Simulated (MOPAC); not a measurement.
## Run report: AlAsH$_{6}$, frequency calculation (part 1 of 2)

- system: AlAsH$_{6}$
- method: PM6-DH+, closed shell, dispersion DH+, COSMO solvent acetonitrile (MOPAC 23.2.5)

The geometry was optimised with PM6-DH+.

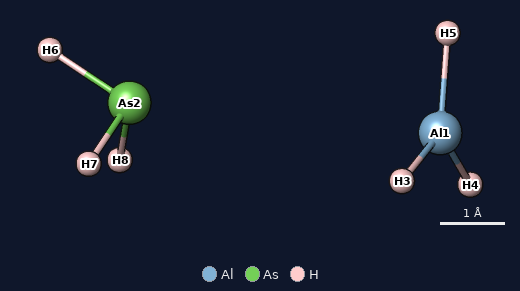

**Figure 1.** The structure as given in the input (ball-and-stick view, seen at a tilt; atoms are numbered from 1 in the order of the input). Sticks mark near contacts. Bond lengths as drawn: Al–H 1.57 Å and As–H 1.52 Å.

Input file (alash6.mop):
```
ISOTOPE FORCE EPS=35.7 THERMO(300,900,200) PM6-DH+ AUX(PRECISION=6) T=10M THREADS=1
PM6-DH+ frequencies
[AlH3-][AsH3+]
Al    -1.113819 +1     0.357890 +1    -2.649602 +1
As     0.900580 +1    -0.204088 +1     1.862230 +1
H     -0.258598 +1    -0.926983 +1    -2.370753 +1
H     -2.668494 +1     0.244156 +1    -2.818876 +1
H     -0.412533 +1     1.757455 +1    -2.744706 +1
H      1.312661 +1     0.494005 +1     3.143211 +1
H      1.455593 +1    -1.564268 +1     2.235215 +1
H     -0.525712 +1    -0.490184 +1     2.285578 +1
```

Launched with:
```bash
mopac alash6.mop
```

Output:
```
MOPAC v23.2.5
PM6-DH+ CALCULATION RESULTS

 *  PM6-DH+    - CORRECT DISPERSION AND HYDROGEN BOND TERMS USING PM6-DH+
 *  EPS=35.7   - USE COSMO IMPLICIT SOLVATION MODEL
 *  FORCE      - FORCE CALCULATION SPECIFIED
 *  THREADS=1  - MULTI-THREADING NOT USED
 *  AUX        - OUTPUT AUXILIARY INFORMATION
 *  ISOTOPE    - SAVE THE FORCE MATRIX FOR USE LATER
 *  THERMO     - THERMODYNAMIC QUANTITIES TO BE CALCULATED
ISOTOPE FORCE EPS=35.7 THERMO(300,900,200) PM6-DH+ AUX(PRECISION=6) T=10M THREADS=1
 PM6-DH+ frequencies
 [AlH3-][AsH3+]
   ATOM   CHEMICAL          X               Y               Z
  NUMBER   SYMBOL      (ANGSTROMS)     (ANGSTROMS)     (ANGSTROMS)

     1      Al         -1.11381900  *   0.35789000  *  -2.64960200  *
     2      As          0.90058000  *  -0.20408800  *   1.86223000  *
     3       H         -0.25859800  *  -0.92698300  *  -2.37075300  *
     4       H         -2.66849400  *   0.24415600  *  -2.81887600  *
     5       H         -0.41253300  *   1.75745500  *  -2.74470600  *
     6       H          1.31266100  *   0.49400500  *   3.14321100  *
     7       H          1.45559300  *  -1.56426800  *   2.23521500  *
     8       H         -0.52571200  *  -0.49018400  *   2.28557800  *

          CARTESIAN COORDINATES

    NO.       ATOM           X           Y           Z

     1        Al         -1.1138      0.3579     -2.6496
     2        As          0.9006     -0.2041      1.8622
     3         H         -0.2586     -0.9270     -2.3708
     4         H         -2.6685      0.2442     -2.8189
     5         H         -0.4125      1.7575     -2.7447
     6         H          1.3127      0.4940      3.1432
     7         H          1.4556     -1.5643      2.2352
     8         H         -0.5257     -0.4902      2.2856

 "Third-Generation Hydrogen-Bonding Corrections for Semiempirical QM Methods and Force Fields"

           Empirical Formula: H6 Al As  =     8 atoms

      MOLECULAR POINT GROUP   :   C1

      RHF CALCULATION, NO. OF DOUBLY OCCUPIED LEVELS = 7

          *********************************************
          *                                           *
          *                 WARNING                   *
          *                                           *
          *********************************************

          Dispersion parameters missing for Aluminum
          Dispersion parameters missing for Arsenic

          *********************************************
          *                                           *
          *              END OF WARNING               *
          *                                           *
          *********************************************

          HEAT OF FORMATION =      94.840908 KCALS/MOLE

          CARTESIAN COORDINATE DERIVATIVES

   NUMBER  ATOM         X            Y            Z

     1      Al     -0.093344     0.259478     0.104534
     2      As     -0.187890    -0.102932    -0.224462
     3       H     -0.134213    -0.065569     0.014058
     4       H      0.097351    -0.064399     0.085835
     5       H      0.108076    -0.060439    -0.119570
     6       H     -0.026825    -0.004677     0.149800
     7       H      0.030556     0.019757     0.054883
     8       H      0.206289     0.018781    -0.065079

 DIPOLE           X         Y         Z       TOTAL
 POINT-CHG.    -0.334    -0.005     0.223     0.402
 HYBRID         0.943     0.034    -0.778     1.223
 SUM            0.609     0.029    -0.555     0.824

          GRADIENT NORM =   0.57536

          MOLECULAR WEIGHT =  107.95

          ROTATIONAL CONSTANTS IN CM(-1)

          A =    1.52167962   B =    0.03070817   C =    0.03064722

           PRINCIPAL MOMENTS OF INERTIA IN UNITS OF 10**(-40)*GRAM-CM**2

          A =       18.3960   B =      911.5735   C =      913.3864

          ORIENTATION OF MOLECULE IN FORCE CALCULATION

    NO.       ATOM         X         Y         Z

     1         Al      -3.6077   -0.0004    0.0138
     2         As       1.3653   -0.0004    0.0138
     3          H      -2.8631    1.3801    0.0138
     4          H      -4.3782   -0.4763   -1.2663
     5          H      -3.5681   -0.9092    1.2913
     6          H       2.6155   -0.8105    0.2943
     7          H       2.0822    1.2981   -0.2980
     8          H       1.2039   -0.4452   -1.4255

    FIRST DERIVATIVES WILL BE USED IN THE CALCULATION OF SECOND DERIVATIVES

          ESTIMATED TIME TO COMPLETE CALCULATION =        0.38 SECONDS

    FOR POINT-GROUP C1   THERE ARE   1 UNIQUE SYMMETRY FUNCTIONS.

 STEP:   1 TIME =     0.01 SECS, INTEGRAL =      0.01 TIME LEFT:    599.98
 STEP:   2 TIME =     0.00 SECS, INTEGRAL =      0.01 TIME LEFT:    599.98
 STEP:   3 TIME =     0.00 SECS, INTEGRAL =      0.02 TIME LEFT:    599.98
 STEP:   4 TIME =     0.00 SECS, INTEGRAL =      0.02 TIME LEFT:    599.97
 STEP:   5 TIME =     0.00 SECS, INTEGRAL =      0.02 TIME LEFT:    599.97
 STEP:   6 TIME =     0.01 SECS, INTEGRAL =      0.03 TIME LEFT:    599.96
 STEP:   7 TIME =     0.00 SECS, INTEGRAL =      0.04 TIME LEFT:    599.96
 STEP:   8 TIME =     0.01 SECS, INTEGRAL =      0.04 TIME LEFT:    599.95
 STEP:   9 TIME =     0.01 SECS, INTEGRAL =      0.05 TIME LEFT:    599.94
 STEP:  10 TIME =     0.01 SECS, INTEGRAL =      0.06 TIME LEFT:    599.93
 STEP:  11 TIME =     0.01 SECS, INTEGRAL =      0.07 TIME LEFT:    599.93
 STEP:  12 TIME =     0.01 SECS, INTEGRAL =      0.07 TIME LEFT:    599.92
 STEP:  13 TIME =     0.01 SECS, INTEGRAL =      0.08 TIME LEFT:    599.91
 STEP:  14 TIME =     0.01 SECS, INTEGRAL =      0.09 TIME LEFT:    599.90
 STEP:  15 TIME =     0.01 SECS, INTEGRAL =      0.10 TIME LEFT:    599.89
 STEP:  16 TIME =     0.01 SECS, INTEGRAL =      0.11 TIME LEFT:    599.89
 STEP:  17 TIME =     0.01 SECS, INTEGRAL =      0.11 TIME LEFT:    599.88
 STEP:  18 TIME =     0.01 SECS, INTEGRAL =      0.12 TIME LEFT:    599.87
 STEP:  19 TIME =     0.01 SECS, INTEGRAL =      0.13 TIME LEFT:    599.86
 STEP:  20 TIME =     0.01 SECS, INTEGRAL =      0.14 TIME LEFT:    599.86
 STEP:  21 TIME =     0.01 SECS, INTEGRAL =      0.14 TIME LEFT:    599.85
 STEP:  22 TIME =     0.01 SECS, INTEGRAL =      0.15 TIME LEFT:    599.84
 STEP:  23 TIME =     0.01 SECS, INTEGRAL =      0.16 TIME LEFT:    599.83
 STEP:  24 TIME =     0.01 SECS, INTEGRAL =      0.17 TIME LEFT:    599.82

(To convert to Hartree/Bohr^2, multiply by (10^(-21) x N x a0^2)/(4.184 x 627.51) =  0.0642)

           FORCE MATRIX IN MILLIDYNES/ANGSTROM

                 Al  1      As  2       H  3       H  4       H  5       H  6
 ------------------------------------------------------------------------------
    Al    1   8.417970
    As    2   0.064095   6.259155
     H    3   3.669296   0.002031   3.865331
     H    4   3.675780   0.001224   0.229517   3.870016
     H    5   3.672373   0.001843   0.231583   0.229935   3.868111
     H    6   0.020113   3.084919   0.001090   0.000476   0.000577   3.197068
     H    7   0.003533   3.095343   0.001163   0.000549   0.000724   0.313886
     H    8   0.039425   3.072040   0.000588   0.000598   0.000605   0.307417

                  H  7       H  8
 ------------------------------
     H    7   3.204033
     H    8   0.308302   3.207730

          HEAT OF FORMATION =      94.840908 KCALS/MOLE

          ZERO POINT ENERGY      29.345 KCAL/MOL

         NOTE: SYSTEM IS NOT A GROUND STATE, THEREFORE ZERO POINT
         ENERGY IS NOT MEANINGFULL. ZERO POINT ENERGY PRINTED
         DOES NOT INCLUDE THE  4 IMAGINARY FREQUENCIES

           NORMAL COORDINATE ANALYSIS (Total motion = 1 Angstrom)

   Root No.       1         2         3         4         5         6         7         8

                 1 A       2 A       3 A       4 A       5 A       6 A       7 A       8 A

                -124.7     -76.2     -56.4     -31.5      74.0     133.7     769.3     889.4

   x Al    1   -0.0182   -0.0244    0.0518    0.0249    0.0358    0.0213   -0.0299   -0.0057
   y Al    1   -0.0028    0.0059   -0.0028    0.0051    0.0015    0.0041    0.0159   -0.0219
   z Al    1    0.0067   -0.0039   -0.0045    0.0041    0.0023    0.0013    0.0123    0.0144
   x As    2    0.0023    0.0094   -0.0196   -0.0095   -0.0150   -0.0095    0.0000   -0.0000
   y As    2    0.0036   -0.0035    0.0033   -0.0013   -0.0002   -0.0067    0.0000    0.0000
   z As    2   -0.0077    0.0015    0.0021   -0.0015   -0.0023   -0.0023    0.0000    0.0001
   x  H    3   -0.0337   -0.2193    0.0305   -0.3122    0.0642    0.0290    0.2639   -0.0857
   y  H    3    0.0056    0.1107    0.0086    0.1868   -0.0138   -0.0000   -0.1423    0.0399
   z  H    3    0.0045   -0.0141   -0.0954    0.1337    0.1156   -0.1067   -0.1118   -0.2617
   x  H    4   -0.0166   -0.1463   -0.1084    0.3649    0.0157    0.0156    0.2647    0.1239
   y  H    4   -0.0108   -0.0116   -0.0093   -0.1822    0.1271   -0.0895   -0.1404    0.4092
   z  H    4    0.0087    0.0757    0.0941   -0.1308   -0.0322    0.0395   -0.1072   -0.2259
   x  H    5   -0.0041    0.2872    0.2305    0.0267    0.0271    0.0207    0.2664    0.1149
   y  H    5   -0.0025   -0.0808   -0.0085    0.0131   -0.1094    0.1017   -0.1441    0.1376
   z  H    5    0.0064   -0.0751   -0.0141    0.0095   -0.0761    0.0707   -0.1106    0.1015
   x  H    6   -0.1456    0.0612   -0.1111   -0.0336    0.0272    0.0737    0.0007    0.0009
   y  H    6   -0.1240    0.0811   -0.1488   -0.0386    0.1220    0.1207    0.0007    0.0005
   z  H    6    0.2741    0.0182   -0.0358   -0.0047    0.1621   -0.0041   -0.0006   -0.0017
   x  H    7    0.2042   -0.0730    0.1270    0.0277   -0.0927   -0.1573    0.0009    0.0008
   y  H    7   -0.0708    0.0376   -0.0719   -0.0220    0.0189    0.1210   -0.0007   -0.0007
   z  H    7    0.1462   -0.0161    0.0241   -0.0021   -0.1000    0.1939   -0.0007   -0.0013
   x  H    8    0.3094    0.0462   -0.1002   -0.0302    0.1139    0.1556    0.0003    0.0013
   y  H    8    0.0104   -0.0356    0.0571    0.0044   -0.1675    0.1316   -0.0005   -0.0009
   z  H    8   -0.0424    0.0076   -0.0063   -0.0010    0.0357   -0.0595   -0.0001   -0.0000

   Root No.       9        10        11        12        13        14        15        16

                 9 A      10 A      11 A      12 A      13 A      14 A      15 A      16 A

                 891.6     940.9    1018.2    1036.9    2309.3    2326.3    2361.7    2581.7

   x Al    1   -0.0148    0.0015    0.0001   -0.0002    0.0001    0.0000   -0.0001   -0.0008
   y Al    1   -0.0105    0.0004    0.0000   -0.0000   -0.0000   -0.0000   -0.0000   -0.0009
   z Al    1   -0.0219    0.0003    0.0001    0.0001    0.0000   -0.0000   -0.0000   -0.0005
   x As    2   -0.0003   -0.0079   -0.0062    0.0019   -0.0037   -0.0059    0.0024    0.0000
   y As    2    0.0000    0.0007   -0.0035   -0.0056    0.0085   -0.0037   -0.0001   -0.0000
   z As    2    0.0004    0.0083   -0.0027    0.0026   -0.0024   -0.0033   -0.0068   -0.0000
   x  H    3    0.1250   -0.0037   -0.0003    0.0001    0.0000    0.0000   -0.0004    0.1678
   y  H    3   -0.0717    0.0029    0.0002   -0.0002    0.0001   -0.0001   -0.0008    0.3120
   z  H    3    0.3955   -0.0127    0.0001   -0.0007   -0.0000    0.0003    0.0008   -0.0004
   x  H    4    0.0078    0.0003   -0.0006    0.0001    0.0002    0.0000   -0.0004   -0.1539
   y  H    4    0.0344   -0.0043   -0.0004   -0.0003    0.0001    0.0002    0.0005   -0.0954
   z  H    4   -0.0262    0.0022    0.0007    0.0000    0.0002   -0.0002   -0.0010   -0.2554
   x  H    5    0.2646   -0.0083   -0.0007    0.0005    0.0001    0.0001    0.0001    0.0077
   y  H    5    0.3189   -0.0088    0.0005    0.0014   -0.0002   -0.0003   -0.0006   -0.1924
   z  H    5    0.2146   -0.0062    0.0005    0.0010    0.0000   -0.0003   -0.0006    0.2694
   x  H    6    0.0043    0.0990    0.2329   -0.0328    0.4694    0.2290   -0.1292    0.0000
   y  H    6    0.0004    0.0146    0.3678    0.0500   -0.3085   -0.1689    0.0869   -0.0000
   z  H    6   -0.0132   -0.3095    0.0722    0.2400    0.1240    0.0557   -0.0506   -0.0000
   x  H    7    0.0055    0.1240    0.3575   -0.0580   -0.1879    0.1826   -0.1196   -0.0000
   y  H    7   -0.0048   -0.1131   -0.1577   -0.0340   -0.3307    0.3621   -0.2410   -0.0000
   z  H    7   -0.0090   -0.2283    0.1165   -0.3142    0.0733   -0.0855    0.0372    0.0000
   x  H    8    0.0138    0.3369   -0.1330   -0.0505   -0.0120    0.0287    0.0771    0.0000
   y  H    8    0.0010    0.0430    0.0453    0.4018    0.0079    0.0807    0.1663    0.0001
   z  H    8   -0.0028   -0.0680    0.0088   -0.1184   -0.0230    0.2737    0.5229    0.0001

   Root No.      17        18

                17 A      18 A

                2596.5    2597.8

   x Al    1   -0.0096   -0.0116
   y Al    1   -0.0240   -0.0033
   z Al    1    0.0079   -0.0242
   x As    2    0.0000    0.0000
   y As    2   -0.0000   -0.0000
   z As    2   -0.0000   -0.0000
   x  H    3    0.2221    0.0617
   y  H    3    0.4079    0.1280
   z  H    3    0.0056   -0.0177
   x  H    4    0.0527    0.2490
   y  H    4    0.0193    0.1567
   z  H    4    0.1053    0.4102
   x  H    5   -0.0170    0.0000
   y  H    5    0.2154   -0.1973
   z  H    5   -0.3222    0.2565
   x  H    6   -0.0002   -0.0003
   y  H    6    0.0002    0.0001
   z  H    6    0.0001   -0.0000
   x  H    7   -0.0002   -0.0001
   y  H    7   -0.0002   -0.0001
   z  H    7    0.0001    0.0001
   x  H    8   -0.0000   -0.0001
   y  H    8    0.0002    0.0003
   z  H    8    0.0006    0.0007

           MASS-WEIGHTED COORDINATE ANALYSIS (NORMAL COORDINATES)

   Root No.       1         2         3         4         5         6         7         8

                 1 A       2 A       3 A       4 A       5 A       6 A       7 A       8 A

                -124.7     -76.2     -56.4     -31.5      74.0     133.7     769.3     889.4

   x Al    1   -0.1733   -0.2641    0.5283    0.2134    0.4055    0.2443   -0.2640   -0.0483
   y Al    1   -0.0263    0.0642   -0.0285    0.0437    0.0168    0.0473    0.1410   -0.1856
   z Al    1    0.0635   -0.0425   -0.0460    0.0347    0.0264    0.0144    0.1084    0.1218
   x As    2    0.0370    0.1691   -0.3326   -0.1364   -0.2828   -0.1820    0.0004   -0.0007
   y As    2    0.0568   -0.0632    0.0566   -0.0189   -0.0044   -0.1276    0.0001    0.0001
   z As    2   -0.1229    0.0264    0.0352   -0.0217   -0.0425   -0.0431    0.0006    0.0008
   x  H    3   -0.0620   -0.4587    0.0601   -0.5173    0.1406    0.0643    0.4511   -0.1403
   y  H    3    0.0103    0.2317    0.0170    0.3095   -0.0303   -0.0001   -0.2432    0.0654
   z  H    3    0.0083   -0.0294   -0.1880    0.2215    0.2533   -0.2369   -0.1911   -0.4286
   x  H    4   -0.0305   -0.3060   -0.2137    0.6046    0.0344    0.0347    0.4524    0.2029
   y  H    4   -0.0199   -0.0242   -0.0182   -0.3018    0.2785   -0.1986   -0.2400    0.6701
   z  H    4    0.0160    0.1584    0.1855   -0.2167   -0.0706    0.0876   -0.1832   -0.3699
   x  H    5   -0.0075    0.6010    0.4544    0.0442    0.0593    0.0460    0.4552    0.1881
   y  H    5   -0.0047   -0.1690   -0.0168    0.0217   -0.2397    0.2258   -0.2463    0.2253
   z  H    5    0.0117   -0.1570   -0.0277    0.0157   -0.1667    0.1569   -0.1891    0.1662
   x  H    6   -0.2679    0.1280   -0.2190   -0.0557    0.0597    0.1637    0.0012    0.0014
   y  H    6   -0.2283    0.1697   -0.2932   -0.0639    0.2674    0.2680    0.0012    0.0008
   z  H    6    0.5044    0.0380   -0.0705   -0.0078    0.3551   -0.0091   -0.0010   -0.0029
   x  H    7    0.3758   -0.1527    0.2503    0.0460   -0.2032   -0.3492    0.0016    0.0014
   y  H    7   -0.1304    0.0786   -0.1417   -0.0364    0.0415    0.2686   -0.0011   -0.0011
   z  H    7    0.2690   -0.0336    0.0475   -0.0035   -0.2192    0.4304   -0.0012   -0.0022
   x  H    8    0.5695    0.0966   -0.1975   -0.0500    0.2496    0.3455    0.0005    0.0021
   y  H    8    0.0191   -0.0744    0.1126    0.0072   -0.3670    0.2921   -0.0009   -0.0015
   z  H    8   -0.0781    0.0159   -0.0124   -0.0017    0.0783   -0.1322   -0.0001   -0.0000

   Root No.       9        10        11        12        13        14        15        16

                 9 A      10 A      11 A      12 A      13 A      14 A      15 A      16 A

                 891.6     940.9    1018.2    1036.9    2309.3    2326.3    2361.7    2581.7
```

Cost: the MOPAC run behind this (8 atoms in its input) took 0.22 s of wall time on one thread of Intel Xeon 6975P-C (Granite Rapids). The host was shared with other jobs.
